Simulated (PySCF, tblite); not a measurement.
# C₃H₉OSeSi radical: geometry, infrared bands and EPR parameters

Aim: predict the infrared bands and EPR parameters of C₃H₉OSeSi radical (`CC(C)O[SiH][SeH]`).

Computed with tblite 0.8.0 and PySCF 2.14.0, with density-fitted response routines of our own, on a single molecule in the gas phase. Atoms count from 0, in the outputs and in this text.

### 1 The molecule as given

15 atoms, charge 0, multiplicity 2; geometry from: force field or distance geometry start.

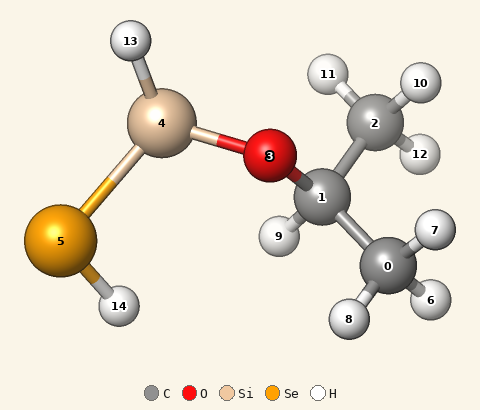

The starting geometry (carbon grey, oxygen red, silicon light orange, selenium orange, hydrogen white), atoms numbered.

### 2 Geometry optimisation with GFN2-xTB

What the job is given:

```
{"job": {"kind": "relax", "xc": "GFN2-xTB", "basis": "xTB"}, "charge": 0, "multiplicity": 2}
C     -1.280000    -0.105800    -1.206800
C     -0.324400    -0.180900    -0.036500
C     -1.088300    -0.447700     1.273200
O      0.375900     1.050200     0.051800
Si     1.957300     0.802300     0.739700
Se     3.450800     0.475700    -0.958900
H     -1.851400    -1.051600    -1.316300
H     -2.002100     0.736200    -1.057800
H     -0.716400     0.071900    -2.143100
H      0.344000    -1.058500    -0.227300
H     -1.789700     0.399000     1.482400
H     -0.398800    -0.557600     2.124000
H     -1.692700    -1.380300     1.195600
H      2.349600     1.992500     1.502500
H      2.661900    -0.737500    -1.444400
```

The run is started by

```console
$ OMP_NUM_THREADS=1 python probes_run.py task.json out
```

One launch serves the whole session: the jobs run in the order shown.

The program printed:

```text
step      E/eV     max force
  0    -543.96639    2.637
  1    -544.16457    1.659
  2    -544.25132    1.043
  3    -544.27046    0.410
  4    -544.28174    0.342
  5    -544.29182    0.449
  6    -544.30918    0.576
  7    -544.32880    0.504
  8    -544.34295    0.288
  9    -544.35240    0.230
 10    -544.36026    0.297
 11    -544.36874    0.341
 12    -544.37854    0.314
 13    -544.38732    0.290
 14    -544.39583    0.286
 15    -544.40594    0.298
 16    -544.41544    0.264
 17    -544.42209    0.181
 18    -544.42704    0.169
 19    -544.43157    0.156
 20    -544.43544    0.161
 21    -544.43804    0.117
 22    -544.43966    0.103
 23    -544.44102    0.094
 24    -544.44219    0.076
 25    -544.44308    0.095
 26    -544.44379    0.084
 27    -544.44463    0.063
 28    -544.44565    0.081
 29    -544.44706    0.096
 30    -544.44845    0.092
 31    -544.44972    0.081
 32    -544.45092    0.079
 33    -544.45204    0.070
 34    -544.45292    0.061
 35    -544.45356    0.071
 36    -544.45409    0.055
 37    -544.45463    0.057
 38    -544.45526    0.067
 39    -544.45595    0.081
 40    -544.45661    0.069
 41    -544.45714    0.054
 42    -544.45760    0.053
 43    -544.45808    0.073
 44    -544.45864    0.083
 45    -544.45931    0.071
 46    -544.46005    0.076
 47    -544.46081    0.076
 48    -544.46152    0.083
 49    -544.46209    0.072
 50    -544.46256    0.072
 51    -544.46311    0.086
 52    -544.46388    0.108
 53    -544.46497    0.122
 54    -544.46646    0.123
 55    -544.46842    0.125
 56    -544.47066    0.116
 57    -544.47234    0.126
 58    -544.47309    0.095
 59    -544.47341    0.103
 60    -544.47410    0.058
 61    -544.47467    0.056
 62    -544.47526    0.061
 63    -544.47580    0.059
 64    -544.47635    0.054
 65    -544.47698    0.062
 66    -544.47780    0.077
 67    -544.47867    0.081
 68    -544.47936    0.063
 69    -544.47986    0.065
 70    -544.48023    0.089
 71    -544.48071    0.071
 72    -544.48131    0.074
 73    -544.48235    0.057
 74    -544.48295    0.063
 75    -544.48405    0.071
 76    -544.48520    0.073
 77    -544.48636    0.074
 78    -544.48589    0.290
 79    -544.48830    0.100
 80    -544.48903    0.070
 81    -544.48988    0.071
 82    -544.49203    0.089
 83    -544.49286    0.082
 84    -544.49423    0.067
 85    -544.49502    0.061
 86    -544.49583    0.060
 87    -544.49669    0.065
 88    -544.49773    0.054
 89    -544.49847    0.061
 90    -544.49884    0.053
 91    -544.49925    0.044
 92    -544.49965    0.046
 93    -544.50018    0.049
 94    -544.50062    0.047
 95    -544.50095    0.038
 96    -544.50122    0.036
 97    -544.50149    0.035
 98    -544.50175    0.034
 99    -544.50197    0.036
100    -544.50215    0.033
101    -544.50231    0.035
102    -544.50247    0.037
103    -544.50274    0.050
104    -544.50326    0.061
105    -544.50442    0.095
106    -544.50091    0.385
107    -544.50720    0.120
108    -544.50929    0.101
109    -544.50762    0.462
110    -544.51260    0.083
111    -544.51403    0.085
112    -544.51109    0.491
113    -544.51649    0.095
114    -544.51774    0.100
115    -544.52047    0.423
116    -544.52402    0.169
117    -544.52693    0.111
118    -544.53165    0.181
119    -544.53304    0.116
120    -544.53565    0.107
121    -544.53920    0.127
122    -544.54250    0.152
123    -544.54538    0.187
124    -544.54842    0.170
125    -544.53438    0.620
126    -544.55284    0.114
127    -544.55393    0.101
128    -544.55563    0.053
129    -544.55660    0.058
130    -544.55745    0.066
131    -544.55804    0.052
132    -544.55857    0.057
133    -544.55902    0.072
134    -544.55937    0.080
135    -544.55975    0.082
136    -544.56031    0.081
137    -544.56126    0.082
138    -544.56287    0.093
139    -544.56512    0.104
140    -544.56748    0.074
141    -544.56880    0.151
142    -544.57008    0.138
143    -544.57166    0.102
144    -544.57337    0.079
145    -544.57475    0.121
146    -544.57593    0.082
147    -544.57707    0.078
148    -544.57828    0.050
149    -544.57881    0.145
150    -544.57970    0.045
151    -544.58010    0.040
152    -544.58049    0.038
153    -544.58067    0.043
154    -544.58090    0.027
155    -544.58101    0.026
156    -544.58109    0.016
157    -544.58114    0.019
158    -544.58118    0.010
159    -544.58122    0.011
160    -544.58124    0.012
161    -544.58126    0.011
162    -544.58129    0.010
163    -544.58132    0.012
164    -544.58135    0.015
165    -544.58139    0.016
166    -544.58144    0.019
167    -544.58153    0.022
168    -544.58171    0.034
169    -544.58205    0.046
170    -544.58268    0.060
171    -544.58365    0.083
172    -544.58555    0.121
173    -544.58868    0.128
174    -544.59273    0.156
175    -544.58877    0.281
176    -544.59313    0.235
177    -544.59707    0.130
178    -544.59936    0.105
179    -544.60046    0.095
180    -544.60166    0.098
181    -544.60233    0.086
182    -544.60319    0.064
183    -544.60350    0.075
184    -544.60411    0.062
185    -544.60480    0.052
186    -544.60509    0.038
187    -544.60522    0.027
188    -544.60528    0.027
189    -544.60535    0.023
190    -544.60541    0.021
191    -544.60548    0.023
192    -544.60558    0.028
193    -544.60568    0.021
194    -544.60575    0.015
195    -544.60580    0.012
196    -544.60583    0.014
197    -544.60586    0.012
198    -544.60589    0.008
```

Along the way: (not every step is listed)

```csv
step,energy from step 0 (eV),largest force (eV/Å)
0,0.0000,2.6367
1,-0.1982,1.6585
2,-0.2849,1.0432
3,-0.3041,0.4101
4,-0.3153,0.3421
5,-0.3254,0.4493
6,-0.3428,0.5761
7,-0.3624,0.5036
8,-0.3766,0.2884
26,-0.4774,0.0844
44,-0.4922,0.0825
62,-0.5089,0.0607
80,-0.5226,0.0697
98,-0.5354,0.0345
116,-0.5576,0.1685
134,-0.5930,0.0803
152,-0.6141,0.0377
170,-0.6163,0.0597
188,-0.6389,0.0266
193,-0.6393,0.0209
194,-0.6394,0.0146
195,-0.6394,0.0124
196,-0.6394,0.0136
197,-0.6395,0.0124
198,-0.6395,0.0083
```

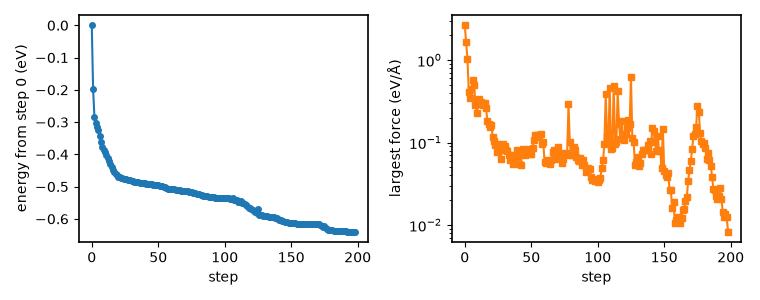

Energy and force, step by step.

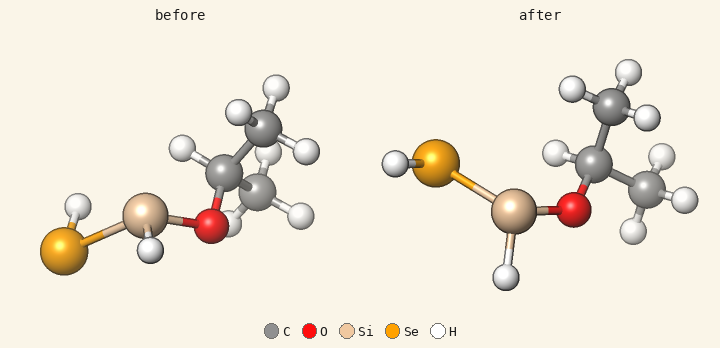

The geometry before (left) and after (right).

Distances of close pairs at the start and the end, largest changes first:

```csv
bond,before (Å),after (Å),change (Å)
O3–Si4,1.742,1.615,-0.128
Se5–H14,1.526,1.435,-0.091
Si4–Se5,2.285,2.322,+0.036
C0–H7,1.119,1.087,-0.032
C2–H10,1.119,1.087,-0.032
C2–H12,1.114,1.086,-0.028
C0–H6,1.110,1.086,-0.024
C0–H8,1.107,1.087,-0.020
```

The final coordinates are the input of the step that follows.

### 3 Vibrational analysis with GFN2-xTB

What the job is given:

```
{"job": {"kind": "ir", "xc": "GFN2-xTB", "basis": "xTB"}, "charge": 0, "multiplicity": 2}
C     -1.683323     0.391663    -1.041527
C     -0.467358    -0.114865    -0.275568
C     -0.862366    -0.782872     1.035873
O      0.382565     0.974795    -0.039132
Si     1.885654     0.995878     0.549943
Se     2.976371    -0.887470    -0.258015
H     -2.335431    -0.437384    -1.300445
H     -2.231648     1.101862    -0.427530
H     -1.366791     0.892915    -1.952498
H      0.080743    -0.844343    -0.898586
H     -1.345870    -0.057266     1.685693
H      0.023930    -1.166475     1.537226
H     -1.544908    -1.606180     0.847050
H      2.354769     2.238811    -0.058511
H      4.129249    -0.691079     0.574116
```

The program printed:

```text
mode    cm-1     km/mol
  1      33.3      0.49
  2      57.2      3.59
  3     106.6      6.11
  4     158.7     12.29
  5     179.2      0.07
  6     201.8      0.82
  7     240.9      0.54
  8     324.0      3.62
  9     338.7     27.50
 10     419.8      3.94
 11     466.2      3.43
 12     475.6     65.24
 13     618.9     62.14
 14     633.6     21.91
 15     766.7    124.80
 16     920.9     19.97
 17     941.3      2.92
 18     970.1      1.87
 19    1051.9    131.14
 20    1148.2     20.49
 21    1161.4     69.44
 22    1173.6    135.01
 23    1315.3     14.32
 24    1334.7     16.20
 25    1392.9     16.00
 26    1405.1     10.58
 27    1471.7      2.14
 28    1480.8      1.42
 29    1481.7      1.76
 30    1494.2      3.32
 31    2091.5    350.13
 32    2241.4    271.21
 33    2811.7     56.81
 34    3026.8     31.20
 35    3037.9      2.50
 36    3042.9     35.68
 37    3047.5     12.48
 38    3048.2      7.06
 39    3053.9     42.31
```

The strongest bands and the atoms that carry them (share of the mass-weighted mode):

```csv
cm⁻¹,km/mol,atoms
476,65.2,"H13 86 %, Si4 10 %"
619,62.1,"H14 73 %, H13 21 %"
767,124.8,"O3 29 %, Si4 24 %, C1 15 %"
1052,131.1,"O3 42 %, H6 13 %"
1161,69.4,"C1 34 %, O3 15 %, H7 13 %"
1174,135.0,"C1 38 %, O3 10 %"
2092,350.1,H14 99 %
2241,271.2,H13 97 %
```

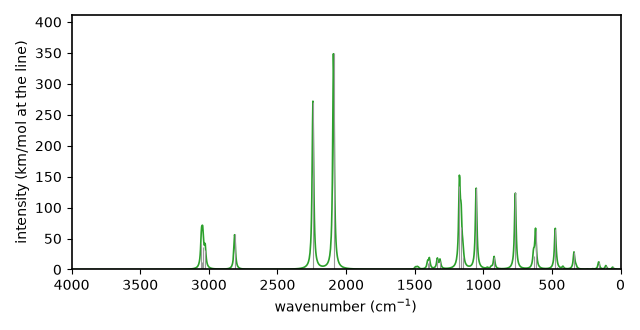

The infrared spectrum from these modes, unscaled. Lines are broadened to a width of 14 cm⁻¹ (Lorentzian).

### 4 EPR parameters: B3LYP/def2-TZVP-core+pcH-1

Settings changed since step 3:

```diff
@@ -1,2 +1,2 @@
-{"job": {"kind": "ir", "xc": "GFN2-xTB", "basis": "xTB"}, "charge": 0, "multiplicity": 2}
+{"job": {"kind": "epr", "basis": "pcH-1"}, "charge": 0, "multiplicity": 2}
 C     -1.683323     0.391663    -1.041527
```

Level: UKS B3LYP, def2-TZVP-core on Se, pcH-1 on C H O Si, non-relativistic, mean-field spin-orbit, GIAO.

The program printed:

```text
UKS, coarse grid
  cycle   1  E = -2885.95492094  |g| = 1.54e+00
  cycle   2  E = -2885.54686240  |g| = 1.26e+00
  cycle   3  E = -2885.86430778  |g| = 8.36e-01
  cycle   4  E = -2886.10227638  |g| = 1.12e-01
  cycle   5  E = -2886.10527969  |g| = 5.80e-02
  cycle   6  E = -2886.10683000  |g| = 1.33e-02
  cycle   7  E = -2886.10689180  |g| = 3.56e-03
  cycle   8  E = -2886.10689672  |g| = 1.24e-03
  cycle   9  E = -2886.10689579  |g| = 5.94e-04
UKS, final grid
  cycle   1  E = -2886.10684513  |g| = 7.63e-04
  cycle   2  E = -2886.10684464  |g| = 1.40e-03
  cycle   3  E = -2886.10684538  |g| = 1.01e-04
  cycle   4  E = -2886.10684539  |g| = 3.29e-05
  cycle   5  E = -2886.10684539  |g| = 1.29e-05
E = -2886.10684539 Eh   <S^2> = 0.7524 (exact 0.7500)
g shifts (ppm)      1          2          3
  rmc          -182       -182       -182
  gc             88         41         39
  oz_so       -5676        595      30369
  total       -5767        455      30228
hyperfine (MHz)  atom isotope    a_iso     a_fc   dipolar eigenvalues
    0   13C       3.13       3.13     -0.54     -0.49      1.03
    1   13C      -3.56      -3.57     -0.80     -0.40      1.19
    2   13C       0.50       0.51     -1.29     -0.12      1.41
    3   17O     -14.28     -13.86    -36.84     17.95     18.89
    4  29Si    -653.29    -653.00   -129.67     63.64     66.03
    5  77Se      -2.60       0.67    -84.51    -76.90    161.41
    6    1H       0.29       0.29     -0.71     -0.61      1.31
    7    1H      -0.34      -0.34     -1.06     -0.90      1.95
    8    1H      -0.29      -0.30     -1.14     -0.93      2.07
    9    1H       2.13       2.11     -2.12     -1.13      3.25
   10    1H      -0.41      -0.41     -1.50     -1.29      2.78
   11    1H       0.46       0.46     -2.67     -1.96      4.63
   12    1H      -1.55      -1.55     -1.16     -0.86      2.02
   13    1H     195.70     195.62     -5.74     -0.49      6.23
   14    1H       6.12       5.91     -4.28     -0.76      5.04
```

Wall time 3 min (1 thread of Arm Neoverse V2, shared host); peak memory 1.3 GiB.

Principal g values 1.99655, 2.00277, 2.03255; g(iso) = 2.01062, against 2.00232 for a free electron.

Mean a(iso) over the nuclei that a row names, and the largest dipolar term of the row (other rows stand at the frozen geometry):

```csv
nuclei,isotope,a(iso) (MHz),"a(iso) (G, at g = 2.0023)",largest dipolar term (MHz)
Si4,29Si,-653.3,-233.1,-129.7
H13,1H,195.7,69.8,6.2
O3,17O,-14.3,-5.1,-36.8
H14,1H,6.1,2.2,5.0
C1,13C,-3.6,-1.3,1.2
Se5,77Se,-2.6,-0.9,161.4
H9,1H,2.1,0.8,3.3
"C0, C2",13C,1.8,0.6,1.4
"H6, H7, H8, H10, H11, H12",1H,-0.3,-0.1,4.6
```

Mulliken spin populations:

C0 0.00; C1 -0.01; C2 0.01; O3 0.08; Si4 0.70; Se5 0.12; H6 0.00; H7 0.00; H8 0.00; H9 0.00; H10 0.00; H11 0.00; H12 0.00; H13 0.09; H14 0.00

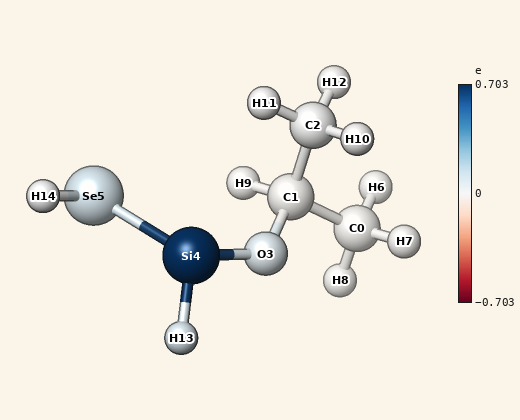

Mulliken spin populations, as colours on the atoms.

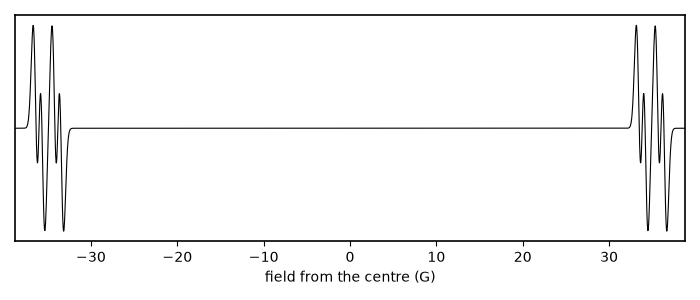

First-order isotropic spectrum (first derivative, main isotopes with spin only, couplings over 0.8 MHz, Gaussian width 0.3 G; couplings of the frozen geometry, rotation of groups not averaged beyond the rows shown).

The fields below are evaluated on a grid from the run's orbitals.

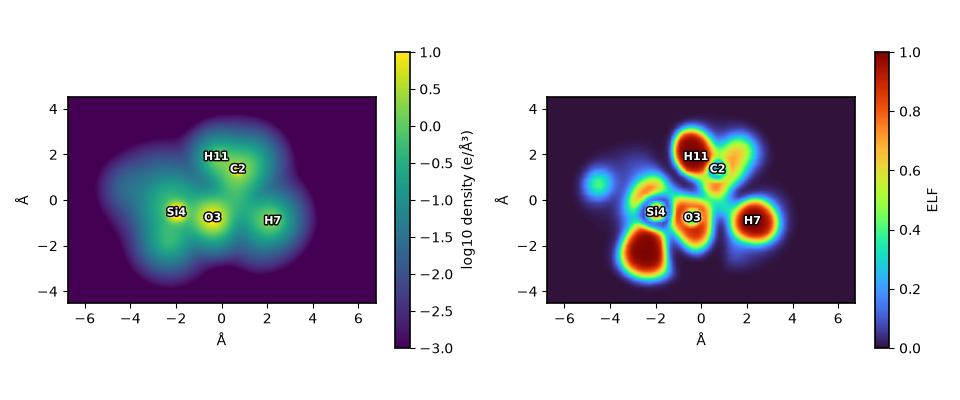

Density (left) and ELF (right) in a plane through or near 5 of the atoms.

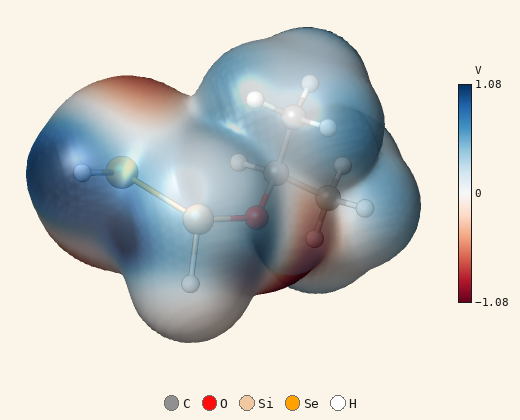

Electrostatic potential on the surface of density 0.002 e/bohr³; red is low, blue high. It runs from -0.93 V near O3 to 1.08 V near H14.

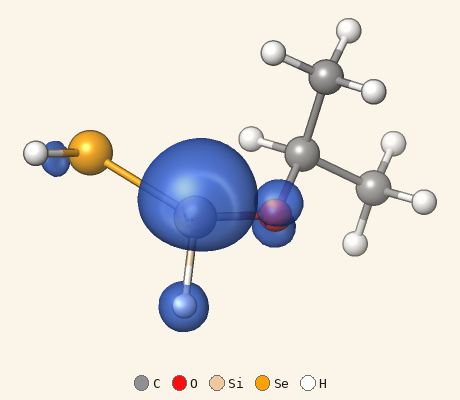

Spin density at ±0.06 e/Å³ (alpha excess blue, beta excess red).

### 5 Summary of results

```
                                 quantity                    value
strongest single infrared mode (GFN2-xTB)    2092 cm⁻¹, 350 km/mol
             zero-point energy (GFN2-xTB)            70.3 kcal/mol
                           g(iso) (B3LYP)                  2.01062
                                     ⟨S²⟩       0.752 (exact 0.75)
       largest a(iso) (averaged by class)  29Si on Si4, -653.3 MHz
    surface potential, least and greatest       -0.93 V and 1.08 V
```

In words: The optimisation took 198 steps and gained 0.639 eV; among the close pairs (by a distance rule), O3–Si4 changed most, from 1.742 to 1.615 Å. No mode is imaginary among the 39: a minimum at this level. The strongest single mode, at 2092 cm⁻¹, moves mainly H14. GFN2-xTB is a fitted tight-binding method: band positions and strengths are rough. Its intensities can rank the bands wrongly. Most of the unpaired spin sits on Si4 (0.70 e). The isotropic g lies 8.3 ppt above the free-electron value. The hyperfine terms hold no scalar relativity, which the heavier nuclei need.
